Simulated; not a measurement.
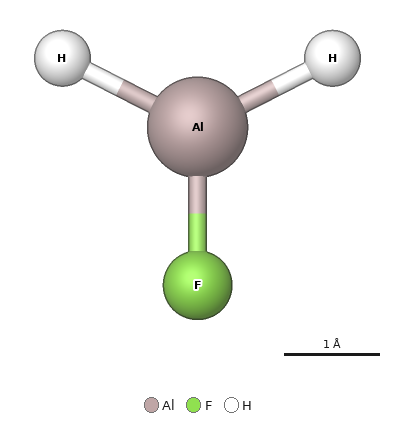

Fig. 1: The input geometry (ball-and-stick view, seen on its broad side). Sticks mark near contacts.

**Nudged elastic band of AlH$_{2}$F**

AlH$_{2}$F, computed with RKS PBE/6-31G*.

One setting was made poor on purpose. It belongs to a series of runs on one base structure; here: band between the two ends.

### Output
```
Engine: dft, aarch64-unknown-linux-gnu
Functional definition: PBE
  parameter kappa = 0.804
  parameter beta = 0.06672455060314922
  exchange = pbe_x(kappa = kappa, mu = beta*pi^2/3)
  correlation = pbe_c(beta = beta)
424 factors; their error is unknown
mean field evaluation 1: about -9338.2994 eV, gradient 3.7e1 eV
mean field evaluation 2: about -9323.1489 eV, gradient 1.0e2 eV
mean field evaluation 4: about -9340.6114 eV, gradient 2.2e0 eV
mean field evaluation 8: about -9340.6081 eV, gradient 1.6e-2 eV
mean field -9340.60810826 eV, -343.2610166871 hartree, gradient 1.2e-5 eV, S^2 0.000000; 0 other end points of the search recorded, 0 dependent functions left out
the calculation of the forces begins
reference -9340.60815185 eV, -343.2610182887 hartree; 12, 12 occupied and 26, 26 virtual orbitals, 424 factors
424 factors; their error is unknown
mean field evaluation 16: about -9334.3912 eV, gradient 4.5e1 eV
mean field -9337.72339930 eV, -343.1550055881 hartree, gradient 3.8e-5 eV, S^2 0.000000; 0 other end points of the search recorded, 0 dependent functions left out
[... from here on the field's lines of each further geometry are left out, up to the last ...]
NEB iter   1: max|band force component| = 3.893e0 eV/Å  barrier→ = 3.6739 eV  barrier← = 0.7892 eV  Δτ_max = 0.0200 Å  (219 SCF iters)
NEB iter   2: max|band force component| = 3.150e0 eV/Å  barrier→ = 3.5688 eV  barrier← = 0.6841 eV  Δτ_max = 0.0200 Å  (186 SCF iters)
NEB iter   3: max|band force component| = 2.534e0 eV/Å  barrier→ = 3.4535 eV  barrier← = 0.5688 eV  Δτ_max = 0.0200 Å  (179 SCF iters)
NEB iter   4: max|band force component| = 2.349e0 eV/Å  barrier→ = 3.3585 eV  barrier← = 0.4738 eV  Δτ_max = 0.0200 Å  (181 SCF iters)
NEB iter   5: max|band force component| = 2.213e0 eV/Å  barrier→ = 3.2931 eV  barrier← = 0.4084 eV  Δτ_max = 0.0200 Å  (174 SCF iters)
NEB iter   6: max|band force component| = 2.285e0 eV/Å  barrier→ = 3.2390 eV  barrier← = 0.3543 eV  Δτ_max = 0.0200 Å  (173 SCF iters)
NEB iter   7: max|band force component| = 2.334e0 eV/Å  barrier→ = 3.1908 eV  barrier← = 0.3060 eV  Δτ_max = 0.0200 Å  (174 SCF iters)
NEB iter   8: max|band force component| = 2.340e0 eV/Å  barrier→ = 3.1457 eV  barrier← = 0.2610 eV  Δτ_max = 0.0200 Å  (167 SCF iters)
NEB iter   9: max|band force component| = 2.306e0 eV/Å  barrier→ = 3.1179 eV  barrier← = 0.2332 eV  Δτ_max = 0.0200 Å  (167 SCF iters)
NEB iter  10: max|band force component| = 2.240e0 eV/Å  barrier→ = 3.1126 eV  barrier← = 0.2279 eV  Δτ_max = 0.0200 Å  (168 SCF iters)
NEB iter  11: max|band force component| = 2.149e0 eV/Å  barrier→ = 3.1083 eV  barrier← = 0.2236 eV  Δτ_max = 0.0200 Å  (168 SCF iters)
NEB iter  12: max|band force component| = 2.036e0 eV/Å  barrier→ = 3.1049 eV  barrier← = 0.2202 eV  Δτ_max = 0.0200 Å  (166 SCF iters)
NEB iter  13: max|band force component| = 1.907e0 eV/Å  barrier→ = 3.1020 eV  barrier← = 0.2173 eV  Δτ_max = 0.0200 Å  (166 SCF iters)
NEB iter  14: max|band force component| = 1.765e0 eV/Å  barrier→ = 3.0995 eV  barrier← = 0.2148 eV  Δτ_max = 0.0200 Å  (165 SCF iters)
NEB iter  15: max|band force component| = 1.612e0 eV/Å  barrier→ = 3.0972 eV  barrier← = 0.2125 eV  Δτ_max = 0.0200 Å  (161 SCF iters)
NEB iter  16: max|band force component| = 1.463e0 eV/Å  barrier→ = 3.0949 eV  barrier← = 0.2101 eV  Δτ_max = 0.0200 Å  (165 SCF iters)
NEB iter  17: max|band force component| = 1.398e0 eV/Å  barrier→ = 3.0924 eV  barrier← = 0.2077 eV  Δτ_max = 0.0200 Å  (163 SCF iters)
NEB iter  18: max|band force component| = 1.305e0 eV/Å  barrier→ = 3.0899 eV  barrier← = 0.2052 eV  Δτ_max = 0.0188 Å  (165 SCF iters)
NEB iter  19: max|band force component| = 1.200e0 eV/Å  barrier→ = 3.0874 eV  barrier← = 0.2027 eV  Δτ_max = 0.0200 Å  (165 SCF iters)
NEB iter  20: max|band force component| = 1.082e0 eV/Å  barrier→ = 3.0846 eV  barrier← = 0.1999 eV  Δτ_max = 0.0157 Å  (166 SCF iters)
NEB iter  21: max|band force component| = 9.717e-1 eV/Å  barrier→ = 3.0821 eV  barrier← = 0.1974 eV  Δτ_max = 0.0200 Å  (162 SCF iters)
NEB iter  22: max|band force component| = 8.308e-1 eV/Å  barrier→ = 3.0786 eV  barrier← = 0.1939 eV  Δτ_max = 0.0122 Å  (172 SCF iters)
NEB iter  23: max|band force component| = 7.365e-1 eV/Å  barrier→ = 3.0761 eV  barrier← = 0.1914 eV  Δτ_max = 0.0200 Å  (160 SCF iters)
NEB iter  24: max|band force component| = 6.525e-1 eV/Å  barrier→ = 3.0717 eV  barrier← = 0.1870 eV  Δτ_max = 0.0095 Å  (176 SCF iters)
NEB iter  25: max|band force component| = 6.066e-1 eV/Å  barrier→ = 3.0693 eV  barrier← = 0.1846 eV  Δτ_max = 0.0183 Å  (155 SCF iters)
NEB iter  26: max|band force component| = 5.162e-1 eV/Å  barrier→ = 3.0646 eV  barrier← = 0.1798 eV  Δτ_max = 0.0200 Å  (167 SCF iters)
NEB iter  27: max|band force component| = 4.135e-1 eV/Å  barrier→ = 3.0594 eV  barrier← = 0.1747 eV  CI = image 6  Δτ_max = 0.0061 Å  (176 SCF iters)
NEB iter  28: max|band force component| = 3.729e-1 eV/Å  barrier→ = 3.0577 eV  barrier← = 0.1730 eV  CI = image 6  Δτ_max = 0.0116 Å  (139 SCF iters)
NEB iter  29: max|band force component| = 2.980e-1 eV/Å  barrier→ = 3.0543 eV  barrier← = 0.1696 eV  CI = image 6  Δτ_max = 0.0159 Å  (164 SCF iters)
NEB iter  30: max|band force component| = 2.208e-1 eV/Å  barrier→ = 3.0490 eV  barrier← = 0.1643 eV  CI = image 6  Δτ_max = 0.0185 Å  (178 SCF iters)
NEB iter  31: max|band force component| = 1.847e-1 eV/Å  barrier→ = 3.0419 eV  barrier← = 0.1572 eV  CI = image 6  Δτ_max = 0.0188 Å  (178 SCF iters)
NEB iter  32: max|band force component| = 2.000e-1 eV/Å  barrier→ = 3.0344 eV  barrier← = 0.1497 eV  CI = image 6  Δτ_max = 0.0029 Å  (178 SCF iters)
NEB iter  33: max|band force component| = 1.800e-1 eV/Å  barrier→ = 3.0341 eV  barrier← = 0.1494 eV  CI = image 6  Δτ_max = 0.0055 Å  (128 SCF iters)
NEB iter  34: max|band force component| = 1.427e-1 eV/Å  barrier→ = 3.0336 eV  barrier← = 0.1489 eV  CI = image 6  Δτ_max = 0.0076 Å  (145 SCF iters)
NEB iter  35: max|band force component| = 1.165e-1 eV/Å  barrier→ = 3.0327 eV  barrier← = 0.1480 eV  CI = image 6  Δτ_max = 0.0088 Å  (143 SCF iters)
NEB iter  36: max|band force component| = 1.209e-1 eV/Å  barrier→ = 3.0313 eV  barrier← = 0.1466 eV  CI = image 6  Δτ_max = 0.0018 Å  (153 SCF iters)
NEB iter  37: max|band force component| = 1.096e-1 eV/Å  barrier→ = 3.0310 eV  barrier← = 0.1463 eV  CI = image 6  Δτ_max = 0.0035 Å  (124 SCF iters)
NEB iter  38: max|band force component| = 8.812e-2 eV/Å  barrier→ = 3.0305 eV  barrier← = 0.1458 eV  CI = image 6  Δτ_max = 0.0048 Å  (133 SCF iters)
NEB iter  39: max|band force component| = 7.553e-2 eV/Å  barrier→ = 3.0299 eV  barrier← = 0.1452 eV  CI = image 6  Δτ_max = 0.0056 Å  (139 SCF iters)
NEB iter  40: max|band force component| = 6.181e-2 eV/Å  barrier→ = 3.0292 eV  barrier← = 0.1445 eV  CI = image 6  Δτ_max = 0.0061 Å  (139 SCF iters)
NEB iter  41: max|band force component| = 6.674e-2 eV/Å  barrier→ = 3.0286 eV  barrier← = 0.1439 eV  CI = image 6  Δτ_max = 0.0067 Å  (139 SCF iters)
NEB iter  42: max|band force component| = 5.760e-2 eV/Å  barrier→ = 3.0281 eV  barrier← = 0.1434 eV  CI = image 6  Δτ_max = 0.0008 Å  (145 SCF iters)
NEB iter  43: max|band force component| = 4.895e-2 eV/Å  barrier→ = 3.0280 eV  barrier← = 0.1433 eV  CI = image 6  Δτ_max = 0.0016 Å  (118 SCF iters)
NEB iter  44: max|band force component| = 4.392e-2 eV/Å  barrier→ = 3.0280 eV  barrier← = 0.1433 eV  CI = image 6  Δτ_max = 0.0024 Å  (124 SCF iters)
NEB iter  45: max|band force component| = 3.626e-2 eV/Å  barrier→ = 3.0279 eV  barrier← = 0.1432 eV  CI = image 6  Δτ_max = 0.0030 Å  (128 SCF iters)
the calculation of the forces begins
reference -9337.68773061 eV, -343.1536947880 hartree; 12, 12 occupied and 26, 26 virtual orbitals, 424 factors
424 factors; their error is unknown
mean field evaluation 2432: about -9337.5802 eV, gradient 3.2e-5 eV
mean field -9337.58024431 eV, -343.1497447390 hartree, gradient 8.1e-5 eV, S^2 0.000000; 1 other end points of the search recorded, 0 dependent functions left out
the calculation of the forces begins
reference -9337.58028101 eV, -343.1497460879 hartree; 12, 12 occupied and 26, 26 virtual orbitals, 424 factors
NEB iter  46: max|band force component| = 2.644e-2 eV/Å  barrier→ = 3.0279 eV  barrier← = 0.1432 eV  CI = image 6  Δτ_max = 0.0000 Å  (306 SCF iters)
```

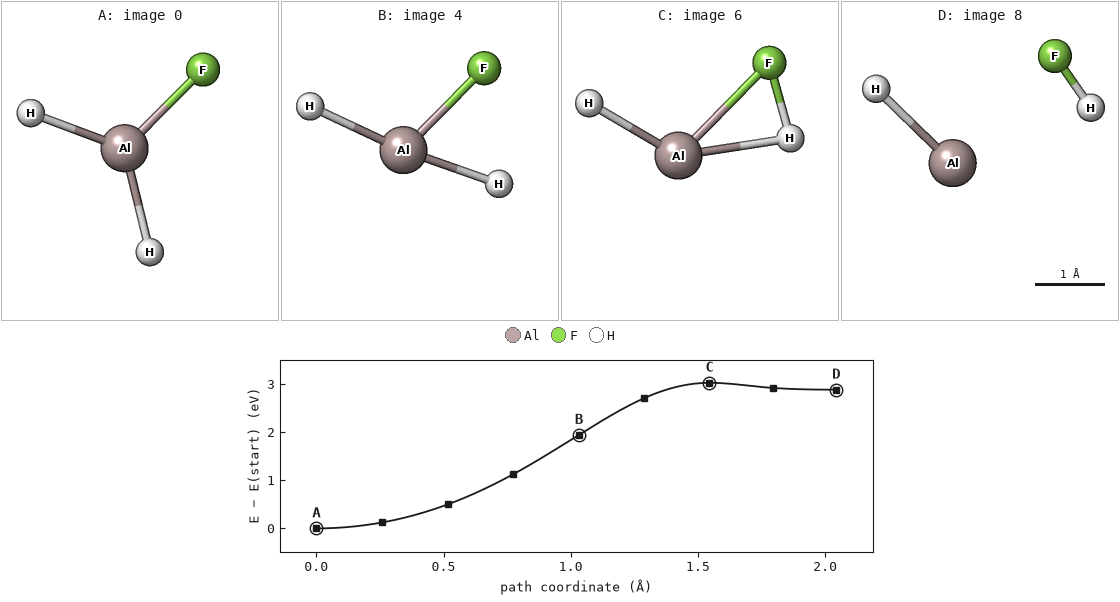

Fig. 2: Images of the last band (counted from 0; ball-and-stick, seen at a tilt) above the energy along the path; the line is a cubic interpolation that uses the forces. The highest image is number 6, 3.028 eV above the start and 0.143 eV above the end (the climbing image); the end lies 2.885 eV above the start. The path is 2.04 Å long. The band converged in 46 iterations.

```
Total energy: -9337.58028101 eV, -343.1497460879 hartree
Atom 0 at     0.241779     0.000000    -0.484829 Å, force     0.001207     0.000000     0.001018 eV/Å
Atom 1 at     0.991080     0.000000     1.315432 Å, force    -0.016980     0.000000    -0.011756 eV/Å
Atom 2 at     1.771574    -0.000000     0.438263 Å, force    -0.002634    -0.000000    -0.001246 eV/Å
Atom 3 at    -1.392333    -0.000000    -0.338064 Å, force     0.018407    -0.000000     0.011984 eV/Å
Dipole moment:    -0.023083    -0.000000    -0.051743 e Å
this run last wrote the band of iteration 46 to [file]
```

### The last band as extended XYZ (Å, eV, eV/Å)
```
4
Properties=species:S:1:pos:R:3:forces:R:3 image=0 energy=-9340.60811
Al    0.4018    0.0000    0.1797   -0.0019   0.0000   0.0007
F     0.4427    0.0000    1.8487    0.0002   0.0000   0.0038
H     1.8046    0.0000   -0.5837    0.0002   0.0000  -0.0026
H    -1.0369    0.0000   -0.5140    0.0015   0.0000  -0.0018
4
Properties=species:S:1:pos:R:3:forces:R:3 image=1 energy=-9340.48481
Al    0.3646    0.0000    0.0931    0.1193   0.0000   0.3431
F     0.5200    0.0000    1.7486   -0.3319   0.0000   0.4048
H     1.8707    0.0000   -0.4235   -0.1143   0.0000  -0.6207
H    -1.1431    0.0000   -0.4874    0.3269   0.0000  -0.1272
4
Properties=species:S:1:pos:R:3:forces:R:3 image=2 energy=-9340.11035
Al    0.3373    0.0000   -0.0012    0.1799   0.0000   0.7742
F     0.5873    0.0000    1.6410   -0.6963   0.0000   0.8223
H     1.9099    0.0000   -0.2410    0.0091   0.0000  -1.3019
H    -1.2224    0.0000   -0.4679    0.5073   0.0000  -0.2946
4
Properties=species:S:1:pos:R:3:forces:R:3 image=3 energy=-9339.48220
Al    0.3177    0.0000   -0.1036    0.2036   0.0000   1.2979
F     0.6618    0.0000    1.5374   -1.1205   0.0000   1.0421
H     1.9118    0.0000   -0.0467    0.3736   0.0000  -1.9130
H    -1.2791    0.0000   -0.4563    0.5433   0.0000  -0.4270
4
Properties=species:S:1:pos:R:3:forces:R:3 image=4 energy=-9338.66459
Al    0.3040    0.0000   -0.2203    0.2516   0.0000   1.6685
F     0.7494    0.0000    1.4481   -1.4071   0.0000   0.8809
H     1.8798    0.0000    0.1403    0.7086   0.0000  -2.1008
H    -1.3212    0.0000   -0.4374    0.4468   0.0000  -0.4486
4
Properties=species:S:1:pos:R:3:forces:R:3 image=5 energy=-9337.90082
Al    0.2822    0.0000   -0.3497    0.2867   0.0000   1.2667
F     0.8617    0.0000    1.3771   -1.0871   0.0000   0.4843
H     1.8266    0.0000    0.2974    0.5464   0.0000  -1.4720
H    -1.3584    0.0000   -0.3940    0.2540   0.0000  -0.2790
4
Properties=species:S:1:pos:R:3:forces:R:3 image=6 energy=-9337.58024
Al    0.2418    0.0000   -0.4848    0.0012   0.0000   0.0010
F     0.9911    0.0000    1.3154   -0.0170   0.0000  -0.0118
H     1.7716    0.0000    0.4383   -0.0026   0.0000  -0.0012
H    -1.3923    0.0000   -0.3381    0.0184   0.0000   0.0120
4
Properties=species:S:1:pos:R:3:forces:R:3 image=7 energy=-9337.68769
Al    0.1733    0.0000   -0.6481   -0.0719   0.0000  -0.2610
F     1.0814    0.0000    1.2795    0.0853   0.0000  -0.0520
H     1.7935    0.0000    0.5651    0.0145   0.0000   0.2237
H    -1.4361    0.0000   -0.2656   -0.0279   0.0000   0.0893
4
Properties=species:S:1:pos:R:3:forces:R:3 image=8 energy=-9337.72340
Al    0.1058    0.0000   -0.7937    0.0140   0.0000   0.0024
F     1.0662    0.0000    1.2087   -0.0025   0.0000  -0.0010
H     1.8815    0.0000    0.6867   -0.0037   0.0000  -0.0050
H    -1.4415    0.0000   -0.1710   -0.0078   0.0000   0.0036
```

The run was set up as follows.

### The input
```yaml
crystal:
  periodic: [false, false, false]
  atoms:
    - { symbol: Al, position_ang: [0.40177, 0.0, 0.179716] }
    - { symbol: F, position_ang: [0.442703, 0.0, 1.848704] }
    - { symbol: H, position_ang: [1.804575, 0.0, -0.583657] }
    - { symbol: H, position_ang: [-1.036948, 0.0, -0.513961] }
basis:
  gaussian: { orbitals: "6-31G*" }
hamiltonian:
  xc: pbe
neb:
  order_check: false
  images: 7
  f_tol: 0.03
  max_iterations: 60
  max_displacement: 0.02
  optimiser: fire
  final_atoms:
    - { symbol: Al, position_ang: [0.10583787, 0.0, -0.7936607] }
    - { symbol: F, position_ang: [1.06622871, 0.0, 1.20873641] }
    - { symbol: H, position_ang: [1.88152522, 0.0, 0.68674666] }
    - { symbol: H, position_ang: [-1.44149181, 0.0, -0.17102036] }
  initial_path:
    images:
      - { positions_ang: [[0.40177, 0.0, 0.179716], [0.442703, 0.0, 1.848704], [1.804575, 0.0, -0.583657], [-1.036948, 0.0, -0.513961]] }
      - { positions_ang: [[0.30138793, 0.0, 0.13468259], [0.6377389, 0.0, 1.74674099], [1.78817118, 0.0, -0.36969601], [-1.11519801, 0.0, -0.58092558]] }
      - { positions_ang: [[0.20100586, 0.0, 0.08964918], [0.8327748, 0.0, 1.64477799], [1.77176737, 0.0, -0.15573501], [-1.19344803, 0.0, -0.64789015]] }
      - { positions_ang: [[0.10062379, 0.0, 0.04461577], [1.0278107, 0.0, 1.54281498], [1.75536355, 0.0, 0.05822598], [-1.27169804, 0.0, -0.71485473]] }
      - { positions_ang: [[0.00024172, 0.0, -0.00041764], [1.2228466, 0.0, 1.44085197], [1.73895974, 0.0, 0.27218698], [-1.34994806, 0.0, -0.78181931]] }
      - { positions_ang: [[0.02664076, 0.0, -0.19872841], [1.18369213, 0.0, 1.38282308], [1.77460111, 0.0, 0.3758269], [-1.372834, 0.0, -0.62911957]] }
      - { positions_ang: [[0.05303979, 0.0, -0.39703917], [1.14453766, 0.0, 1.32479419], [1.81024248, 0.0, 0.47946682], [-1.39571993, 0.0, -0.47641984]] }
      - { positions_ang: [[0.07943883, 0.0, -0.59534994], [1.10538319, 0.0, 1.2667653], [1.84588385, 0.0, 0.58310674], [-1.41860587, 0.0, -0.3237201]] }
      - { positions_ang: [[0.10583787, 0.0, -0.7936607], [1.06622871, 0.0, 1.20873641], [1.88152522, 0.0, 0.68674666], [-1.44149181, 0.0, -0.17102036]] }
```

Run as:
```bash
dft run input.yaml --threads 1 --pin off --max-ram 2048MiB --backend cpu --events-out ev --progress --plain --runs-dir out
```

### Summary

- outcome: converged
- highest image above the start: 3.028 eV
- highest image above the end: 0.143 eV
- hardware: 1 thread of Arm Neoverse V2, 24 GiB of memory available, shared host
- wall time: 2.7 min
- peak memory: 0.08 GiB

A deliberately poor setting: step length. Whether the highest image is a saddle point, and of what order, was not checked.
